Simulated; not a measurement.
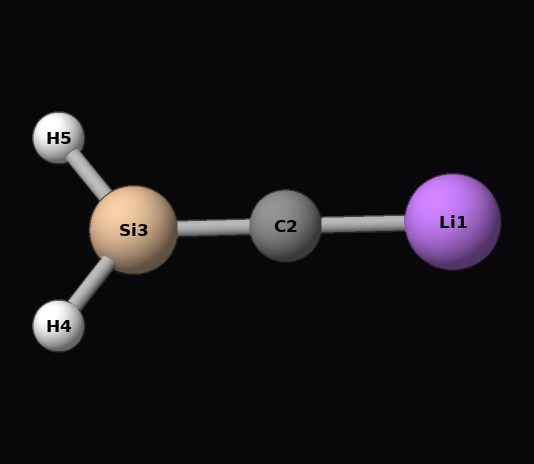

The questions are on Mulliken charges. State: neutral, doublet. The computed structure is the end point of a PBE0-D4/def2-TZVP optimisation. No frequency run is at hand to confirm it as a minimum. Method: UKS PBE0-D4/def2-TZVP.

### Which atom carries the highest charge (most positive or least negative)?

Li1 (0.77 e).

### And the lowest?

C2 (−0.78 e).

Give the Mulliken charges atom by atom.

| atom | value (e) |
| --- | --- |
| Li1 | 0.77 |
| C2 | −0.78 |
| Si3 | 0.07 |
| H4 | −0.03 |
| H5 | −0.03 |

Mulliken values depend strongly on the basis set and can even reverse the polarity of a bond.

The PBE0-D4/def2-TZVP run behind this (5 atoms in its input) needed 12 s of wall time on 2 threads of Arm Neoverse V1. The host was shared, and the program was a development build.
